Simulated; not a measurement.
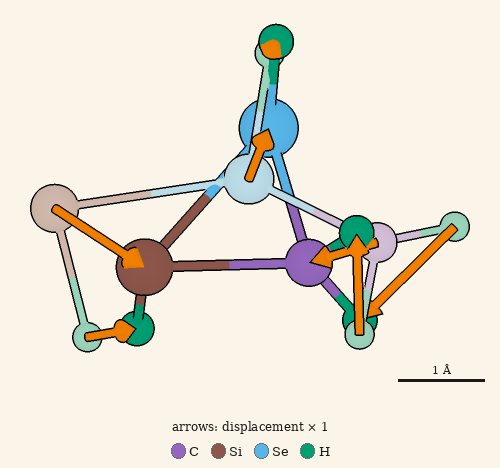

This is a relaxation of CH4SeSi. The starting structure is drawn faded, the final one solid; orange arrows show the displacements, at their true length. The two geometries are superimposed by the best rigid fit.

A ball-and-stick model, seen at a tilt.

Level of theory: RKS PBE0-D4/def2-TZVP. Settings: force threshold 0.005 eV/Å; at most 200 steps.

**What did the optimiser do to the structure, and how much energy did it gain?**

The atom that moves furthest after the best rigid fit is an H atom (1.57 Å). Largest moves by element: H 1.57 Å, Si 1.49 Å, C 0.87 Å, Se 0.83 Å. Near-neighbour distances that change, for instance: C–Si 3.905 → 1.918 Å, Se–Si 2.294 → 2.482 Å, C–Se 1.869 → 1.985 Å, H–Se 1.493 → 1.471 Å. Bond angles that change, for instance: C–Se–Si 139.3° → 49.3°, Si–Se–H 108.2° → 97.5°, C–Se–H 102.3° → 96.7°. After 24 accepted moves (25 points after the start) the energy has fallen by 2.865 eV. The largest force component goes from 0.52 to 0.0049 eV/Å. The line search rejected the trial step at point 24 of the run, counted from 0. Cost: 73 s on 2 threads of Arm Neoverse V2, on a shared host.
